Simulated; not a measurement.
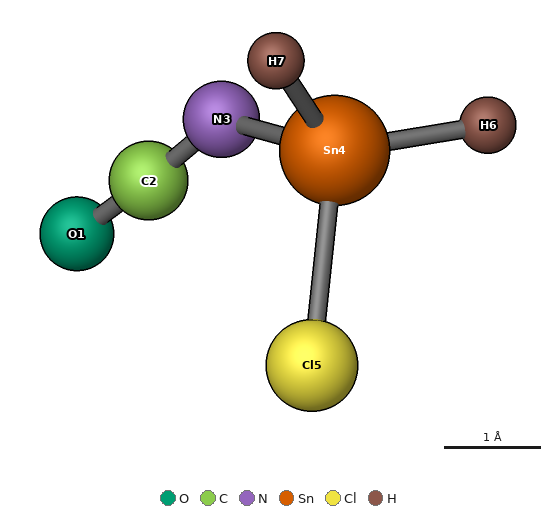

Fig. 1: The structure as given in the input (ball-and-stick view, seen at a tilt; atoms are numbered from 1 in the order of the input). Sticks mark near contacts.

## Single-point calculation, with input and output: CH$_{2}$ClNOSn

The run: single-point calculation of CH$_{2}$ClNOSn. Method and program: HF/def2-mTZVP, RHF, core potentials def2-mTZVP.

The geometry comes from this level: PBE0-D4/def2-TZVP.

Input
```yaml
crystal:
  periodic: [false, false, false]
  atoms:
    - {symbol: O, position_ang: [-0.337900, -2.797800, -1.055800]}
    - {symbol: C, position_ang: [-0.098100, -1.895300, -0.359700]}
    - {symbol: "N", position_ang: [0.169600, -1.013400, 0.414200]}
    - {symbol: Sn, position_ang: [0.155400, 0.994200, 0.425400]}
    - {symbol: Cl, position_ang: [-0.627400, 1.662800, -1.653100]}
    - {symbol: H, position_ang: [-0.963200, 1.477700, 1.601100]}
    - {symbol: H, position_ang: [1.762700, 1.504000, 0.582300]}
basis:
  gaussian: {orbitals: def2-mTZVP}
output: {orbitals: {seedname: orbitals}}
hamiltonian: {xc: hf}
```

Launch command:
```bash
dft run input.yaml --threads 1 --pin off --max-ram 2610MiB --events-out events.jsonl --progress --plain --runs-dir runs
```

Output
```
Functional definition: HF
  name "HF"
  exchange = exact_x
  correlation = 0
1510 factors; their error is unknown
mean field evaluation 1: about -22889.6019 eV, gradient 3.9e1 eV
mean field evaluation 2: about -22891.8807 eV, gradient 2.3e1 eV
mean field evaluation 4: about -22892.8036 eV, gradient 1.3e0 eV
mean field evaluation 8: about -22892.8083 eV, gradient 5.0e-2 eV
mean field -22893.44425764 eV, -841.3185587344 hartree, gradient 4.2e-5 eV, S^2 0.000000; 0 other end points of the search recorded, 0 dependent functions left out
reference -22893.44425764 eV, -841.3185587344 hartree; 31, 31 occupied and 95, 95 virtual orbitals, 1510 factors
Total energy: -22893.44425764 eV, -841.3185587344 hartree
```

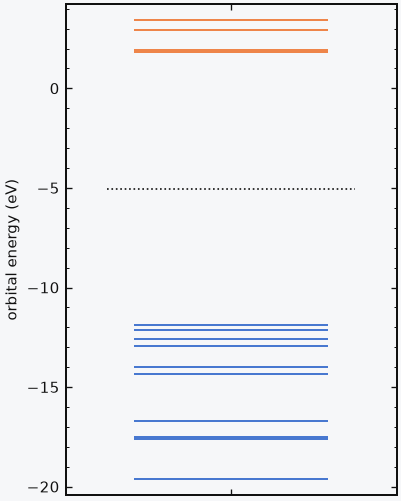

Fig. 2: Orbital energies near the frontier; the dotted line parts filled from empty levels, and levels within 0.02 eV of each other stand side by side. Highest filled −11.89 eV, lowest empty 1.81 eV, 13.70 eV apart.

Summary

| quantity | value |
| --- | --- |
| outcome | converged |
| total energy | −841.318559 hartree |
| basis functions | 126 |
| SCF solution under orbital rotations | stable |
| HOMO | −11.89 eV |
| LUMO | 1.81 eV |
| hardware | 1 thread of Intel Xeon @ 2.50GHz (Skylake/Cascade Lake), 189 GiB of memory available, shared host |
| wall time | 5.1 s |
| peak memory | 0.32 GiB |
